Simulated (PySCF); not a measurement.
Run report: C₄H₆N₂S, excited-state calculation

C₄H₆N₂S, computed with TDA B3LYP/cc-pVDZ, vertical, gas phase, core orbitals frozen in the response (PySCF 2.14.0).

The geometry comes from this level: GFN2-xTB. It belongs to a series of runs on one base structure; here: B3LYP/cc-pVDZ; 25 states, TDA.

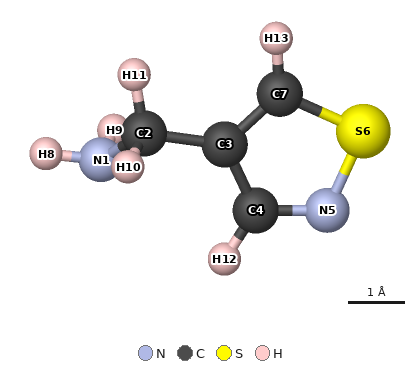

**Figure 1.** The structure as given in the input (ball-and-stick view, seen at a tilt; atoms are numbered from 1 in the order of the input). Bond lengths as drawn: C–C 1.37 to 1.50 Å, C–H 1.07 to 1.10 Å, C–N 1.30 to 1.46 Å, C–S 1.71 Å, H–N 1.01 Å and N–S 1.63 Å.

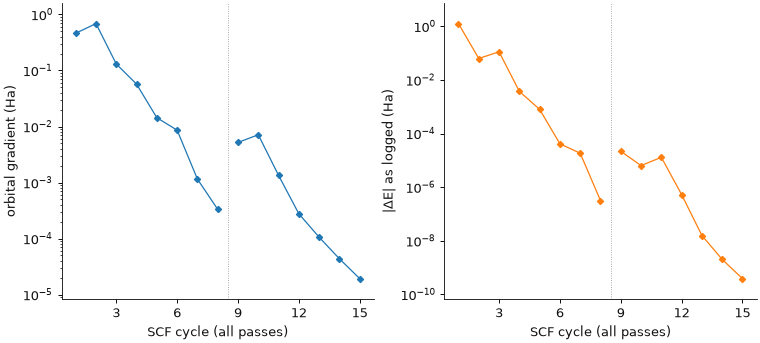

**Figure 2.** Convergence of the self-consistent field: orbital gradient and size of the energy change against the SCF cycle. The dotted line marks the change from a coarse to the final integration grid. The first 8 cycles use a coarse grid, the final grid takes over at cycle 9, and the field converges after 15 cycles in all.

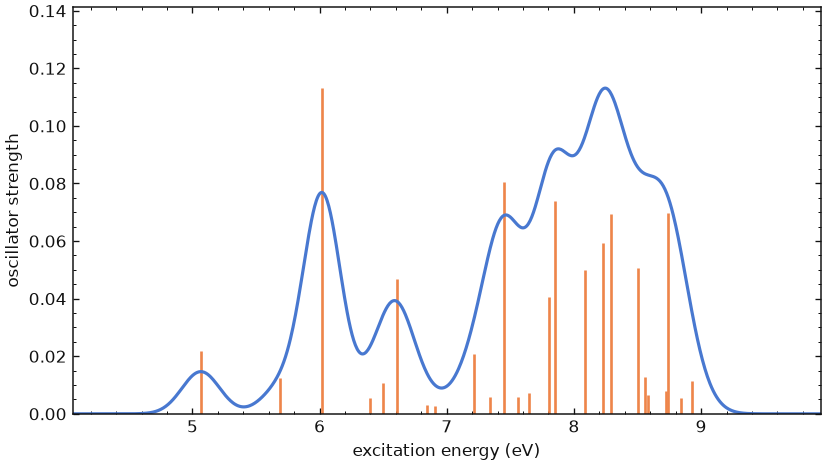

**Figure 3.** Computed excitations as sticks (degenerate states added up, dark ones marked on the axis), with a Gaussian envelope of 0.35 eV full width at half maximum, scaled to the tallest. Of the 25 states the lowest lies at 5.07 eV (f = 0.022); the strongest line is at 6.02 eV, or 206 nm (f = 0.113).

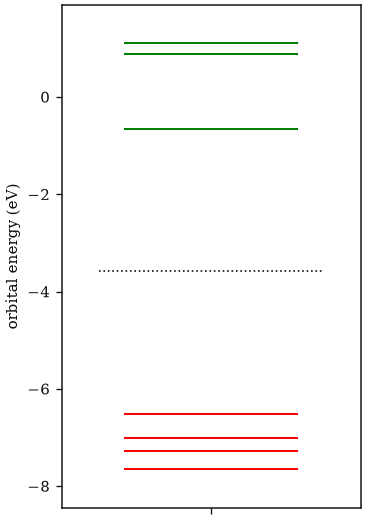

**Figure 4.** Orbital energies near the frontier; the dotted line parts filled from empty levels, and levels within 0.02 eV of each other stand side by side. Highest filled −6.51 eV, lowest empty −0.66 eV, 5.85 eV apart.

The input that produced these results follows, with the program's output.

The input
```
{"job": {"kind": "uv", "xc": "B3LYP", "basis": "cc-pVDZ", "nstates": 25, "ntriplets": 5, "tda": true}, "charge": 0, "multiplicity": 1}
N     -1.682877    -0.027752    -0.969536
C     -1.033870    -0.489223     0.249064
C      0.398373    -0.055149     0.251406
C      1.273253    -0.181510    -0.854559
N      2.488345     0.257112    -0.681969
S      2.686208     0.857670     0.822375
C      1.069250     0.531284     1.287612
H     -2.649203    -0.332718    -0.994205
H     -1.671664     0.985772    -1.014541
H     -1.076388    -1.584874     0.245859
H     -1.518010    -0.134764     1.176053
H      0.995388    -0.602481    -1.804113
H      0.716806     0.777118     2.268829
```

The first line tells a small driver script what to run in PySCF; the rest is the geometry in Å.

Command:
```bash
OMP_NUM_THREADS=1 python <driver script> task.json out
```

What the program printed
```
coarse grid: 11816 points
cycle   1  E = -663.6559756168  dE =  1.257e+00  |g| = 4.621e-01  |ddm| = 7.230e+00
cycle   2  E = -663.5932055624  dE =  6.277e-02  |g| = 6.864e-01  |ddm| = 1.908e+00
cycle   3  E = -663.7051389159  dE = -1.119e-01  |g| = 1.307e-01  |ddm| = 1.161e+00
cycle   4  E = -663.7088792042  dE = -3.740e-03  |g| = 5.709e-02  |ddm| = 2.607e-01
cycle   5  E = -663.7096751503  dE = -7.959e-04  |g| = 1.435e-02  |ddm| = 9.584e-02
cycle   6  E = -663.7097163360  dE = -4.119e-05  |g| = 8.613e-03  |ddm| = 3.483e-02
cycle   7  E = -663.7097347086  dE = -1.837e-05  |g| = 1.153e-03  |ddm| = 1.283e-02
cycle   8  E = -663.7097350248  dE = -3.162e-07  |g| = 3.329e-04  |ddm| = 2.547e-03
final grid: 110800 points
cycle   9  E = -663.7318687025  dE = -2.170e-05  |g| = 5.203e-03  |ddm| = 4.512e-02
cycle  10  E = -663.7318623298  dE =  6.373e-06  |g| = 7.126e-03  |ddm| = 2.160e-02
cycle  11  E = -663.7318752584  dE = -1.293e-05  |g| = 1.344e-03  |ddm| = 1.310e-02
cycle  12  E = -663.7318757847  dE = -5.263e-07  |g| = 2.771e-04  |ddm| = 2.659e-03
cycle  13  E = -663.7318758004  dE = -1.568e-08  |g| = 1.060e-04  |ddm| = 5.091e-04
cycle  14  E = -663.7318758024  dE = -2.010e-09  |g| = 4.364e-05  |ddm| = 1.916e-04
cycle  15  E = -663.7318758028  dE = -3.872e-10  |g| = 1.934e-05  |ddm| = 8.355e-05
converged SCF energy = -663.7318758028

Static polarisability (au): isotropic 65.864, principal 40.220 66.111 91.261

Singlet excitations
state   eV       nm        f      main configurations
  1   5.0664    244.7   0.02183   H->L 0.88, H-1->L 0.09
  2   5.6921    217.8   0.01252   H-3->L 0.92
  3   6.0195    206.0   0.11312   H-1->L 0.74
  4   6.3932    193.9   0.00533   H->L+1 0.59, H-1->L+1 0.35
  5   6.5004    190.7   0.01079   H->L+2 0.86
  6   6.6108    187.5   0.04673   H-2->L 0.81
  7   6.8440    181.2   0.00324   H-2->L+1 0.69, H->L+1 0.13, H-1->L+1 0.09
  8   6.9086    179.5   0.00259   H-1->L+1 0.47, H-2->L+1 0.24, H->L+1 0.19
  9   7.2130    171.9   0.02066   H->L+3 0.82
 10   7.3378    169.0   0.00592   H-3->L+1 0.73, H-1->L+2 0.12
 11   7.4490    166.4   0.08061   H-1->L+2 0.65, H-1->L+3 0.10, H-3->L+1 0.08
 12   7.5565    164.1   0.00593   H-4->L 0.47, H-3->L+2 0.38
 13   7.6491    162.1   0.00719   H-4->L 0.48, H-3->L+2 0.41
 14   7.8067    158.8   0.04049   H->L+4 0.51, H-1->L+3 0.14
 15   7.8498    157.9   0.07394   H-2->L+2 0.49, H->L+4 0.24, H-2->L+3 0.12
 16   8.0839    153.4   0.05002   H-1->L+3 0.56, H->L+5 0.10
 17   8.2275    150.7   0.05932   H->L+5 0.36, H-2->L+3 0.22, H->L+6 0.11
 18   8.2919    149.5   0.06955   H-2->L+3 0.22, H->L+5 0.18, H-2->L+4 0.10
 19   8.5070    145.7   0.05065   H-1->L+4 0.37, H->L+6 0.34
 20   8.5563    144.9   0.01262   H-3->L+3 0.43, H-1->L+4 0.17, H->L+6 0.13
 21   8.5823    144.5   0.00670   H-3->L+3 0.35, H->L+6 0.23, H-1->L+4 0.18
 22   8.7238    142.1   0.00779   H-5->L 0.72
 23   8.7423    141.8   0.06983   H-2->L+4 0.62, H-2->L+3 0.14
 24   8.8426    140.2   0.00549   H->L+7 0.63, H-1->L+5 0.16
 25   8.9306    138.8   0.01123   H-1->L+6 0.37, H-1->L+5 0.23, H-2->L+6 0.17

Triplet excitations (Tamm-Dancoff, eV): 4.1855 4.3577 4.7860 5.2547 5.9721
```

Results in brief

| quantity | value |
| --- | --- |
| outcome | converged |
| total energy | −663.731876 hartree |
| HOMO | −6.51 eV |
| LUMO | −0.66 eV |
| dipole moment | 3.45 D |
| mean polarisability | 65.86 a.u. |
| lowest singlet excitation | 5.07 eV |
| hardware | 1 CPU thread, shared host |
| wall time | 14 s |
| peak memory | 0.65 GiB |

Remarks

Settings noted for this run: B3LYP/cc-pVDZ; 25 states, TDA.

Hardware used: one thread of Arm Neoverse V2. The machine was shared with other jobs.
